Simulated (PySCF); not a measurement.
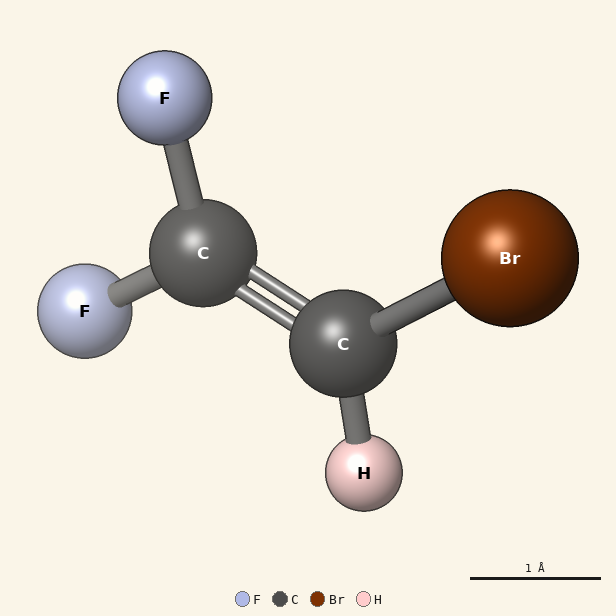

Depth is shown by fading: the farther an atom, the more it takes the colour of the background. The geometry was computed by an optimisation with PBE0-D3(BJ)/def2-SVP. No frequency run is at hand to confirm it as a minimum. Masses are those of the most abundant isotopes; constants are for the rigid equilibrium geometry.

Question: What kind of rotor is it, and what are its rotational constants in cm⁻¹?

Answer: An asymmetric top (Cs): A = 0.360, B = 0.0483, C = 0.0426 cm⁻¹. Ray's parameter κ is −0.96, close to the prolate limit.

The PBE0-D3(BJ)/def2-SVP geometry optimisation behind this (6 atoms in its input) took 23 s on one thread of Arm Neoverse V2, with a peak memory of 0.38 GiB. The host was shared, so the time is rough.
